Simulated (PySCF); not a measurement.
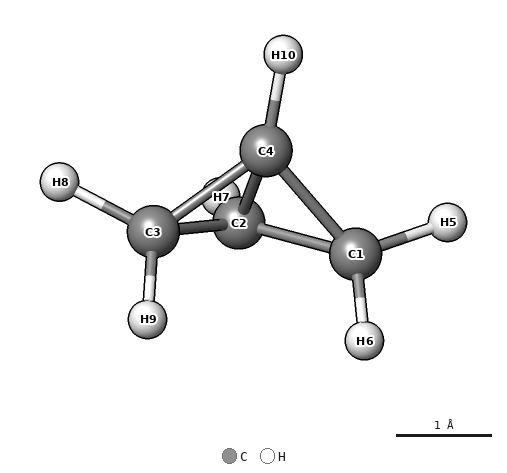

C₄H₆, before the relaxation. The picture is a ball-and-stick view, seen at a tilt.

The start comes from GFN2-xTB. Its atoms were then displaced at random by about 0.01 Å.

All numbers below come from PBE0-D3(BJ)/def2-SVP geometry optimisation, gas phase (PySCF 2.14.0, density-fitted response routines).

```xyz
10

C    -1.0818   -0.2673   -0.2261
C    -0.1288    0.3072    0.7532
C     1.0631   -0.3553    0.1645
C     0.1839    0.4318   -0.6990
H    -2.0417    0.2792   -0.3733
H    -1.1943   -1.3132   -0.3365
H    -0.2264    1.0030    1.5604
H     2.0687    0.0821    0.3863
H     1.0949   -1.4289    0.1072
H     0.3129    1.2406   -1.3578
```

> Predict the outcome.

H9 moves most after the best rigid fit: 0.070 Å. By element the largest moves are H 0.070 Å, C 0.055 Å. Among the contacts that change: C1–H6 1.058 → 1.101 Å, C4–H10 1.051 → 1.089 Å, C3–C4 1.462 → 1.492 Å, C1–C4 1.521 → 1.492 Å. Bond angles that change, for instance: C3–C4–H10 135.3° → 130.4°, C1–C4–C3 94.0° → 98.3°, C2–C4–H10 134.5° → 130.8°. The energy falls by 17.5 kJ/mol in 7 geometry steps. The run took 15 s on 1 thread of Arm Neoverse V2, with other jobs on the host.

Step by step:

```json
{"step": "0", "E − E(0), kJ/mol": "0.00"}
{"step": "1", "E − E(0), kJ/mol": "8.01"}
{"step": "2", "E − E(0), kJ/mol": "-10.91"}
{"step": "3", "E − E(0), kJ/mol": "-15.97"}
{"step": "4", "E − E(0), kJ/mol": "-17.26"}
{"step": "5", "E − E(0), kJ/mol": "-17.49"}
{"step": "6", "E − E(0), kJ/mol": "-17.54"}
{"step": "7", "E − E(0), kJ/mol": "-17.54"}
```

The structure at the end:

```xyz
10

C    -1.1132   -0.2532   -0.2348
C    -0.1214    0.2705    0.7490
C     1.1027   -0.3633    0.1780
C     0.1539    0.3858   -0.6964
H    -2.0359    0.3237   -0.3644
H    -1.2414   -1.3412   -0.3466
H    -0.2260    1.0351    1.5168
H     2.0615    0.1196    0.3987
H     1.1574   -1.4604    0.1006
H     0.3129    1.2625   -1.3220
```

The end point in the same view:

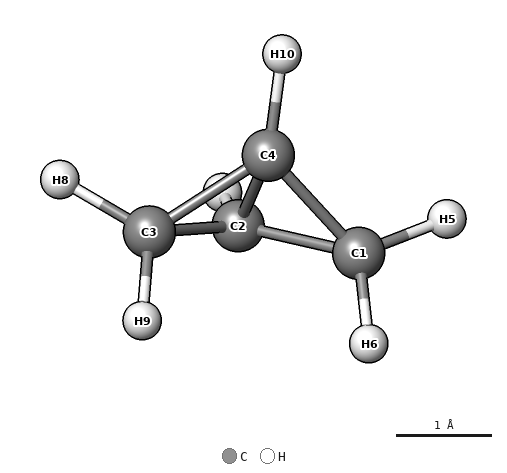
